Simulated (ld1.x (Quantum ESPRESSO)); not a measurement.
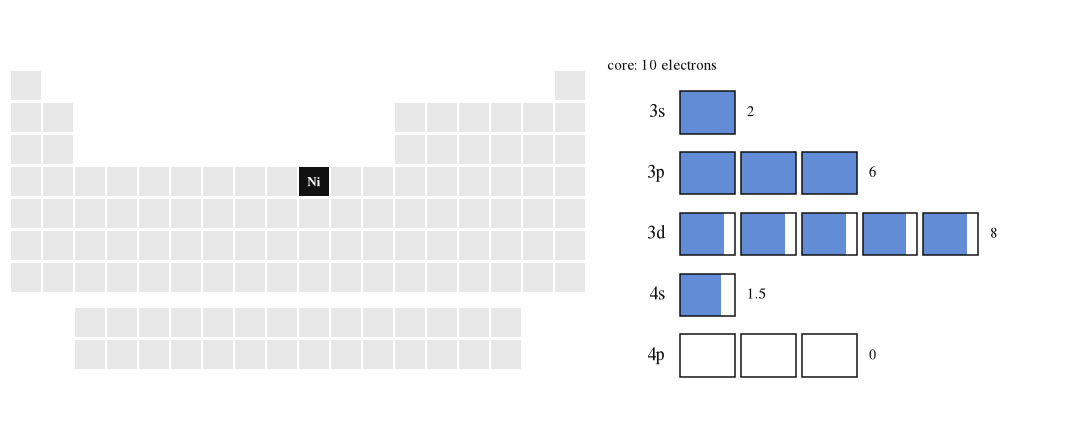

Fig. 1: Left, the place of nickel in the periodic table; right, the valence shells of the reference configuration: a box for each of the 2l + 1 orbitals, shaded by the share of the shell that is filled, with the electron count at the right.

Pseudopotential generation for Ni (part 1 of 2)

Nickel (Ni, Z = 28), core [Ne], reference valence 3s2 3p6 3d8 4s1.5 4p0 (an ion of charge +0.5), valence charge 18. Computed at this level: PAW potential, BP86, scalar-relativistic, made with ld1.x (Quantum ESPRESSO) 7.5.

Input file:
```
 &input
   title='Ni', zed=28., rel=1, dft='BP', iswitch=3,
   config='[Ar] 3d8 4s1.5 4p0',
   nld=3, rlderiv=2.00, eminld=-10.0, emaxld=5.0, deld=0.04
 /
 &inputp
   pseudotype=3, lpaw=.true., tm=.true., lloc=-1, rcloc=1.05,
   nlcc=.true., new_core_ps=.true.,
   which_augfun='BESSEL', rmatch_augfun=0.95,
   file_pseudopw='Ni.UPF', file_wfcaegen='ae.wfc', file_wfcncgen='nc.wfc', file_beta='beta', file_chi='chi', file_wfcusgen='us.wfc'
 /
6
3S  1  0   2.00   0.00  1.00  1.10  0.0
4S  2  0   1.50   0.00  1.00  1.10  0.0
3P  2  1   6.00   0.00  1.40  1.65  0.0
4P  3  1   0.00   0.00  1.40  1.65  0.0
3D  3  2   8.00   0.00  1.75  1.85  0.0
3D  3  2   0.00   2.80  1.75  1.85  0.0
 &test
   configts(1)='3s2 3p6 3d8 4s1.5 4p0'
 /
```

Input of the test run:
```
 &input
   title='Ni', zed=28., rel=1, dft='BP', iswitch=2,
   config='[Ar] 3d8 4s1.5 4p0'
 /
 &test
   file_pseudo='Ni.UPF', nconf=8,
   configts(1)='3s2 3p6 3d8 4s1.5 4p0',
   configts(2)='3s2 3p6 3d8 4s2 4p0',
   configts(3)='3s2 3p6 3d8 4s1 4p0',
   configts(4)='3s2 3p6 3d8 4s0 4p0',
   configts(5)='3s2 3p5 3d8 4s2 4p0',
   configts(6)='3s2 3p6 3d6 4s0 4p0',
   configts(7)='3s2 3p6 3d8 4s0 4p2',
   configts(8)='3s2 3p6 3d9 4s0 4p0'
 /
```

Launched with:
```bash
ld1.x < Ni.in > Ni.out
```

Output:
```
     Program LD1 v.7.5
     --------------------------- All-electron run ----------------------------

     Ni
     scalar relativistic calculation

     atomic number is 28.00
     dft =BP   lsd =0 sic =0 latt =0  beta=0.20 tr2=1.0E-14
     Exchange-correlation= BP
                           (   1   1   1   1   0   0   0)
     mesh =1195 r(mesh) =  98.77016 a.u. xmin = -7.00 dx = 0.01250
     1 Ry =  13.60569312 eV, c = 137.03599908

     n l     nl                  e(Ry)          e(Ha)          e(eV)
     1 0     1S 1( 2.00)      -604.1115      -302.0558     -8219.3557
     2 0     2S 1( 2.00)       -72.5129       -36.2565      -986.5883
     2 1     2P 1( 6.00)       -62.4296       -31.2148      -849.3980
     3 0     3S 1( 2.00)        -8.4909        -4.2454      -115.5245
     3 1     3P 1( 6.00)        -5.5763        -2.7881       -75.8691
     3 2     3D 1( 8.00)        -0.9821        -0.4910       -13.3619
     4 0     4S 1( 1.50)        -0.6966        -0.3483        -9.4780
     4 1     4P 1( 0.00)        -0.3191        -0.1596        -4.3417

     final scf error:  5.7E-15 reached in  28 iterations

     Etot =   -3041.775397 Ry,   -1520.887699 Ha,  -41385.462603 eV

     Ekin =    3084.008167 Ry,    1542.004084 Ha,   41960.068709 eV
     Encl =   -7290.901906 Ry,   -3645.450953 Ha,  -99197.773917 eV
     Eh   =    1292.367864 Ry,     646.183932 Ha,   17583.560553 eV
     Exc  =    -127.249522 Ry,     -63.624761 Ha,   -1731.317948 eV

     normalization and overlap integrals

     s(1S/1S) =  1.000000  <r> =   0.0541  <r2> =    0.0039  r(max) =   0.0353
     s(2S/2S) =  1.000000  <r> =   0.2449  <r2> =    0.0708  r(max) =   0.2055
     s(2P/2P) =  1.000000  <r> =   0.2153  <r2> =    0.0569  r(max) =   0.1641
     s(3S/3S) =  1.000000  <r> =   0.7401  <r2> =    0.6329  r(max) =   0.6410
     s(3P/3P) =  1.000000  <r> =   0.7787  <r2> =    0.7164  r(max) =   0.6491
     s(3D/3D) =  1.000000  <r> =   1.0021  <r2> =    1.3508  r(max) =   0.6331
     s(4S/4S) =  1.000000  <r> =   2.6444  <r2> =    8.0774  r(max) =   2.1821
     s(4P/4P) =  1.000000  <r> =   3.5734  <r2> =   15.0215  r(max) =   2.8371

     ------------------------ End of All-electron run ------------------------

     --------------------- Generating PAW atomic setup --------------------

      Generating local potential from pseudized AE potential:
      Matching radius rcloc =   1.0500

      Local pseudo, rcloc= 1.044 Estimated cut-off energy=    22.63 Ry

      Computing core charge for nlcc:

       r > 0.35 : true rho core
      Core charge pseudized with two Bessel functions
      Integrated core pseudo-charge :   7.37
      Wfc-us  3S rcutus= 1.097  Estimated cut-off energy=    43.73 Ry
      Wfc-us  4S rcutus= 1.097  Estimated cut-off energy=    85.73 Ry
      Wfc-us  3P rcutus= 1.637  Estimated cut-off energy=    32.62 Ry
      Wfc-us  4P rcutus= 1.637  Estimated cut-off energy=    61.94 Ry
      Wfc-us  3D rcutus= 1.855  Estimated cut-off energy=    34.32 Ry
      Wfc-us  3D rcutus= 1.855  Estimated cut-off energy=    31.35 Ry

     Required augmentation: BESSEL   radius:    0.950000
     Suggested rho cutoff for augmentation: 108.57 Ry

     Estimated PAW energy = -429.348518 Ryd

     The PAW screened D coefficients
    10.94233     3.66875     0.00000     0.00000     0.00000     0.00000
     3.66875     1.11998     0.00000     0.00000     0.00000     0.00000
     0.00000     0.00000    -4.06601     0.99575     0.00000     0.00000
     0.00000     0.00000     0.99575     0.39457     0.00000     0.00000
     0.00000     0.00000     0.00000     0.00000    -1.27430     0.10733
     0.00000     0.00000     0.00000     0.00000     0.10733     0.52303

     The PAW descreened D coefficients (US)
     5.25790     1.11491     0.00000     0.00000     0.00000     0.00000
     1.11491     0.13751     0.00000     0.00000     0.00000     0.00000
     0.00000     0.00000    15.05323    -3.04661     0.00000     0.00000
     0.00000     0.00000    -3.04661    -5.67221     0.00000     0.00000
     0.00000     0.00000     0.00000     0.00000    18.34896     8.05940
     0.00000     0.00000     0.00000     0.00000     8.05940     2.65124

     ------------------- End of pseudopotential generation -------------------

     --------------------------- All-electron run ----------------------------

     Ni
     scalar relativistic calculation

     atomic number is 28.00
     dft = SLA  PZ   B88  P86   lsd =0 sic =0 latt =0  beta=0.20 tr2=1.0E-14
     Exchange-correlation=  SLA  PZ   B88  P86
                           (   1   1   1   1   0   0   0)
     mesh =1195 r(mesh) =  98.77016 a.u. xmin = -7.00 dx = 0.01250
     1 Ry =  13.60569312 eV, c = 137.03599908

     n l     nl                  e(Ry)          e(Ha)          e(eV)
     1 0     1S 1( 2.00)      -604.1115      -302.0558     -8219.3557
     2 0     2S 1( 2.00)       -72.5129       -36.2565      -986.5883
     2 1     2P 1( 6.00)       -62.4296       -31.2148      -849.3980
     3 0     3S 1( 2.00)        -8.4909        -4.2454      -115.5245
     3 1     3P 1( 6.00)        -5.5763        -2.7881       -75.8691
     3 2     3D 1( 8.00)        -0.9821        -0.4910       -13.3619
     4 0     4S 1( 1.50)        -0.6966        -0.3483        -9.4780
     4 1     4P 1( 0.00)        -0.3191        -0.1596        -4.3417

     final scf error:  5.7E-15 reached in  28 iterations

     Etot =   -3041.775397 Ry,   -1520.887699 Ha,  -41385.462603 eV

     Ekin =    3084.008167 Ry,    1542.004084 Ha,   41960.068709 eV
     Encl =   -7290.901906 Ry,   -3645.450953 Ha,  -99197.773917 eV
     Eh   =    1292.367864 Ry,     646.183932 Ha,   17583.560553 eV
     Exc  =    -127.249522 Ry,     -63.624761 Ha,   -1731.317948 eV

     normalization and overlap integrals

     s(1S/1S) =  1.000000  <r> =   0.0541  <r2> =    0.0039  r(max) =   0.0353
     s(2S/2S) =  1.000000  <r> =   0.2449  <r2> =    0.0708  r(max) =   0.2055
     s(2P/2P) =  1.000000  <r> =   0.2153  <r2> =    0.0569  r(max) =   0.1641
     s(3S/3S) =  1.000000  <r> =   0.7401  <r2> =    0.6329  r(max) =   0.6410
     s(3P/3P) =  1.000000  <r> =   0.7787  <r2> =    0.7164  r(max) =   0.6491
     s(3D/3D) =  1.000000  <r> =   1.0021  <r2> =    1.3508  r(max) =   0.6331
     s(4S/4S) =  1.000000  <r> =   2.6444  <r2> =    8.0774  r(max) =   2.1821
     s(4P/4P) =  1.000000  <r> =   3.5734  <r2> =   15.0215  r(max) =   2.8371

     ------------------------ End of All-electron run ------------------------

     Computing logarithmic derivative in   2.01187
     Computing logarithmic derivative in   2.01187
     Computing the partial wave expansion
     R is outside the sphere for l=    0 j= 0.00
     R is outside the sphere for l=    0 j= 0.00
     R is outside the sphere for l=    1 j= 0.00
     R is outside the sphere for l=    1 j= 0.00
     R is outside the sphere for l=    2 j= 0.00
     R is outside the sphere for l=    2 j= 0.00

     ---------------------- Testing the pseudopotential ----------------------

     Ni
     scalar relativistic calculation

     atomic number is 28.00   valence charge is 18.00
     dft = SLA  PZ   B88  P86   lsd =0 sic =0 latt =0  beta=0.20 tr2=1.0E-14
     mesh =1195 r(mesh) =  98.77016 xmin = -7.00 dx = 0.01250

     n l     nl             e AE (Ry)        e PS (Ry)    De AE-PS (Ry)
     1 0     3S   1( 2.00)       -8.49090       -8.49083       -0.00007
     2 1     3P   1( 6.00)       -5.57627       -5.57622       -0.00005
     3 2     3D   1( 8.00)       -0.98208       -0.98205       -0.00003
     2 0     4S   1( 1.50)       -0.69662       -0.69660       -0.00002
     3 1     4P   1( 0.00)       -0.31911       -0.31910       -0.00000

     eps = 8.3E-15  iter =  7

     Etot =   -3041.775397 Ry,   -1520.887699 Ha,  -41385.462603 eV
     Etotps =  -429.348483 Ry,    -214.674241 Ha,   -5841.583700 eV

     Ekin =     380.274275 Ry,     190.137137 Ha,    5173.895086 eV
     Encl =    -973.176125 Ry,    -486.588062 Ha,  -13240.735706 eV
     Ehrt =     290.803249 Ry,     145.401625 Ha,    3956.579771 eV
     Ecxc =    -127.249883 Ry,     -63.624941 Ha,   -1731.322851 eV
     (Ecc =     -42.273760 Ry,     -21.136880 Ha,    -575.163803 eV)

     ---------------------- End of pseudopotential test ----------------------
```

Output of the test run (extracts):
```
     ---------------------- Testing the pseudopotential ----------------------

     Ni
     scalar relativistic calculation

     atomic number is 28.00   valence charge is 18.00
     dft =SLA  PZ   B88  P86   lsd =0 sic =0 latt =0  beta=0.20 tr2=1.0E-14
     mesh =1195 r(mesh) =  98.77016 xmin = -7.00 dx = 0.01250

     n l     nl             e AE (Ry)        e PS (Ry)    De AE-PS (Ry)
     1 0     3S   1( 2.00)       -8.49090       -8.49083       -0.00007
     2 1     3P   1( 6.00)       -5.57627       -5.57622       -0.00005
     3 2     3D   1( 8.00)       -0.98208       -0.98206       -0.00003
     2 0     4S   1( 1.50)       -0.69662       -0.69660       -0.00002
     3 1     4P   1( 0.00)       -0.31911       -0.31910       -0.00000

     eps = 5.5E-15  iter =  7

     Etot =   -3041.775397 Ry,   -1520.887699 Ha,  -41385.462602 eV
     Etotps =  -429.348485 Ry,    -214.674243 Ha,   -5841.583735 eV

     Ekin =     380.274272 Ry,     190.137136 Ha,    5173.895043 eV
     Encl =    -973.176124 Ry,    -486.588062 Ha,  -13240.735704 eV
     Ehrt =     290.803250 Ry,     145.401625 Ha,    3956.579777 eV
     Ecxc =    -127.249883 Ry,     -63.624941 Ha,   -1731.322852 eV
     (Ecc =     -42.273760 Ry,     -21.136880 Ha,    -575.163803 eV)

     ---------------------- End of pseudopotential test ----------------------

     ---------------------- Testing the pseudopotential ----------------------

     Ni
     scalar relativistic calculation

     atomic number is 28.00   valence charge is 18.00
     dft =SLA  PZ   B88  P86   lsd =0 sic =0 latt =0  beta=0.20 tr2=1.0E-14
     mesh =1195 r(mesh) =  98.77016 xmin = -7.00 dx = 0.01250

     n l     nl             e AE (Ry)        e PS (Ry)    De AE-PS (Ry)
     1 0     3S   1( 2.00)       -8.17017       -8.17103        0.00086
     2 1     3P   1( 6.00)       -5.25505       -5.25566        0.00061
     3 2     3D   1( 8.00)       -0.66297       -0.66326        0.00029
     2 0     4S   1( 2.00)       -0.42770       -0.42762       -0.00008
     3 1     4P   1( 0.00)       -0.09680       -0.09707        0.00027

     eps = 1.2E-15  iter = 15

     Etot =   -3042.055559 Ry,   -1521.027780 Ha,  -41389.274404 eV
     Etotps =  -429.628653 Ry,    -214.814327 Ha,   -5845.395616 eV
     dEtot_ae =      -0.280162 Ry
     dEtot_ps =      -0.280168 Ry,   Delta E=       0.000006 Ry

     Ekin =     380.419822 Ry,     190.209911 Ha,    5175.875363 eV
     Encl =    -979.049135 Ry,    -489.524568 Ha,  -13320.642085 eV
     Ehrt =     296.445594 Ry,     148.222797 Ha,    4033.347776 eV
     Ecxc =    -127.444934 Ry,     -63.722467 Ha,   -1733.976669 eV
     (Ecc =     -42.273760 Ry,     -21.136880 Ha,    -575.163803 eV)

     ---------------------- End of pseudopotential test ----------------------

     ---------------------- Testing the pseudopotential ----------------------

     Ni
     scalar relativistic calculation

     atomic number is 28.00   valence charge is 18.00
     dft =SLA  PZ   B88  P86   lsd =0 sic =0 latt =0  beta=0.20 tr2=1.0E-14
     mesh =1195 r(mesh) =  98.77016 xmin = -7.00 dx = 0.01250

     n l     nl             e AE (Ry)        e PS (Ry)    De AE-PS (Ry)
     1 0     3S   1( 2.00)       -8.84128       -8.84014       -0.00113
     2 1     3P   1( 6.00)       -5.92715       -5.92632       -0.00083
     3 2     3D   1( 8.00)       -1.32969       -1.32927       -0.00042
     2 0     4S   1( 1.00)       -0.98381       -0.98390        0.00009
     3 1     4P   1( 0.00)       -0.56546       -0.56582        0.00035

     eps = 4.6E-16  iter = 15

     Etot =   -3041.355953 Ry,   -1520.677977 Ha,  -41379.755776 eV
     Etotps =  -428.928986 Ry,    -214.464493 Ha,   -5835.876159 eV
     dEtot_ae =       0.419444 Ry
     dEtot_ps =       0.419499 Ry,   Delta E=      -0.000055 Ry

     Ekin =     379.998318 Ry,     189.999159 Ha,    5170.140505 eV
     Encl =    -966.688418 Ry,    -483.344209 Ha,  -13152.465961 eV
     Ehrt =     284.804870 Ry,     142.402435 Ha,    3874.967656 eV
     Ecxc =    -127.043756 Ry,     -63.521878 Ha,   -1728.518359 eV
     (Ecc =     -42.273760 Ry,     -21.136880 Ha,    -575.163803 eV)

     ---------------------- End of pseudopotential test ----------------------

     ---------------------- Testing the pseudopotential ----------------------

     Ni
     scalar relativistic calculation

     atomic number is 28.00   valence charge is 18.00
     dft =SLA  PZ   B88  P86   lsd =0 sic =0 latt =0  beta=0.20 tr2=1.0E-14
     mesh =1195 r(mesh) =  98.77016 xmin = -7.00 dx = 0.01250

     n l     nl             e AE (Ry)        e PS (Ry)    De AE-PS (Ry)
     1 0     3S   1( 2.00)       -9.61242       -9.60856       -0.00387
     2 1     3P   1( 6.00)       -6.69924       -6.69633       -0.00292
     3 2     3D   1( 8.00)       -2.09104       -2.08944       -0.00160
     2 0     4S   1( 0.00)       -1.57995       -1.58049        0.00054
     3 1     4P   1( 0.00)       -1.08375       -1.09043        0.00669  !

     eps = 3.6E-15  iter = 12

     Etot =   -3040.073842 Ry,   -1520.036921 Ha,  -41362.311771 eV
     Etotps =  -427.646491 Ry,    -213.823245 Ha,   -5818.426917 eV
     dEtot_ae =       1.701555 Ry
     dEtot_ps =       1.701995 Ry,   Delta E=      -0.000440 Ry

     Ekin =     379.030311 Ry,     189.515155 Ha,    5156.970089 eV
     Encl =    -952.180358 Ry,    -476.090179 Ha,  -12955.073748 eV
     Ehrt =     272.141110 Ry,     136.070555 Ha,    3702.668427 eV
     Ecxc =    -126.637553 Ry,     -63.318777 Ha,   -1722.991686 eV
     (Ecc =     -42.273760 Ry,     -21.136880 Ha,    -575.163803 eV)

     ---------------------- End of pseudopotential test ----------------------

     ---------------------- Testing the pseudopotential ----------------------

     Ni
     scalar relativistic calculation

     atomic number is 28.00   valence charge is 18.00
     dft =SLA  PZ   B88  P86   lsd =0 sic =0 latt =0  beta=0.20 tr2=1.0E-14
     mesh =1195 r(mesh) =  98.77016 xmin = -7.00 dx = 0.01250

     n l     nl             e AE (Ry)        e PS (Ry)    De AE-PS (Ry)
     1 0     3S   1( 2.00)       -9.43009       -9.45678        0.02669  !
     2 1     3P   1( 5.00)       -6.50084       -6.51993        0.01909  !
     3 2     3D   1( 8.00)       -1.83328       -1.84695        0.01367  !
     2 0     4S   1( 2.00)       -1.12407       -1.12336       -0.00071
     3 1     4P   1( 0.00)       -0.65742       -0.68132        0.02390  !

     eps = 3.3E-15  iter = 16

     Etot =   -3036.202332 Ry,   -1518.101166 Ha,  -41309.637195 eV
     Etotps =  -423.763887 Ry,    -211.881943 Ha,   -5765.601402 eV
     dEtot_ae =       5.573065 Ry
     dEtot_ps =       5.584598 Ry,   Delta E=      -0.011534 Ry

     Ekin =     369.332513 Ry,     184.666257 Ha,    5025.024834 eV
     Encl =    -942.884428 Ry,    -471.442214 Ha,  -12828.596181 eV
     Ehrt =     275.669208 Ry,     137.834604 Ha,    3750.670645 eV
     Ecxc =    -125.881180 Ry,     -62.940590 Ha,   -1712.700700 eV
     (Ecc =     -42.273760 Ry,     -21.136880 Ha,    -575.163803 eV)

     ---------------------- End of pseudopotential test ----------------------

     ---------------------- Testing the pseudopotential ----------------------

     Ni
     scalar relativistic calculation

     atomic number is 28.00   valence charge is 18.00
     dft =SLA  PZ   B88  P86   lsd =0 sic =0 latt =0  beta=0.20 tr2=1.0E-14
     mesh =1195 r(mesh) =  98.77016 xmin = -7.00 dx = 0.01250

     n l     nl             e AE (Ry)        e PS (Ry)    De AE-PS (Ry)
     1 0     3S   1( 2.00)      -12.72311      -12.79857        0.07546  !
     2 1     3P   1( 6.00)       -9.77280       -9.82788        0.05508  !
     3 2     3D   1( 6.00)       -5.03644       -5.08067        0.04423  !
     2 0     4S   1( 0.00)       -3.39243       -3.39343        0.00099
     3 1     4P   1( 0.00)       -2.70511       -3.14660        0.44150  !

     eps = 2.4E-15  iter = 21

     Etot =   -3033.080638 Ry,   -1516.540319 Ha,  -41267.164381 eV
     Etotps =  -420.625963 Ry,    -210.312981 Ha,   -5722.907769 eV
     dEtot_ae =       8.694759 Ry
     dEtot_ps =       8.722523 Ry,   Delta E=      -0.027764 Ry

     Ekin =     364.450586 Ry,     182.225293 Ha,    4958.602828 eV
     Encl =    -886.863349 Ry,    -443.431675 Ha,  -12066.390571 eV
     Ehrt =     225.255688 Ry,     112.627844 Ha,    3064.759759 eV
     Ecxc =    -123.468887 Ry,     -61.734443 Ha,   -1679.879784 eV
     (Ecc =     -42.273760 Ry,     -21.136880 Ha,    -575.163803 eV)

     ---------------------- End of pseudopotential test ----------------------

     ---------------------- Testing the pseudopotential ----------------------

     Ni
     scalar relativistic calculation

     atomic number is 28.00   valence charge is 18.00
     dft =SLA  PZ   B88  P86   lsd =0 sic =0 latt =0  beta=0.20 tr2=1.0E-14
     mesh =1195 r(mesh) =  98.77016 xmin = -7.00 dx = 0.01250

     n l     nl             e AE (Ry)        e PS (Ry)    De AE-PS (Ry)
     1 0     3S   1( 2.00)       -8.43881       -8.41673       -0.02208  !
     2 1     3P   1( 6.00)       -5.52433       -5.50102       -0.02331  !
     3 2     3D   1( 8.00)       -0.92391       -0.90294       -0.02097  !
     2 0     4S   1( 0.00)       -0.58961       -0.58485       -0.00476
     3 1     4P   1( 2.00)       -0.21701       -0.21595       -0.00107

     eps = 6.9E-15  iter = 29

     Etot =   -3041.351783 Ry,   -1520.675891 Ha,  -41379.699032 eV
     Etotps =  -428.926280 Ry,    -214.463140 Ha,   -5835.839344 eV
     dEtot_ae =       0.423615 Ry
     dEtot_ps =       0.422205 Ry,   Delta E=       0.001410 Ry

     Ekin =     380.419632 Ry,     190.209816 Ha,    5175.872770 eV
     Encl =    -974.297555 Ry,    -487.148777 Ha,  -13255.993541 eV
     Ehrt =     292.228607 Ry,     146.114303 Ha,    3975.972746 eV
     Ecxc =    -127.276964 Ry,     -63.638482 Ha,   -1731.691318 eV
     (Ecc =     -42.273760 Ry,     -21.136880 Ha,    -575.163803 eV)
```

(Continued in part 2.) Outcome of the run: generated, but the overlap operator is not positive, so unusable.

Cost: the calculation behind this took 2.1 s of wall time on one thread (processor not recorded).
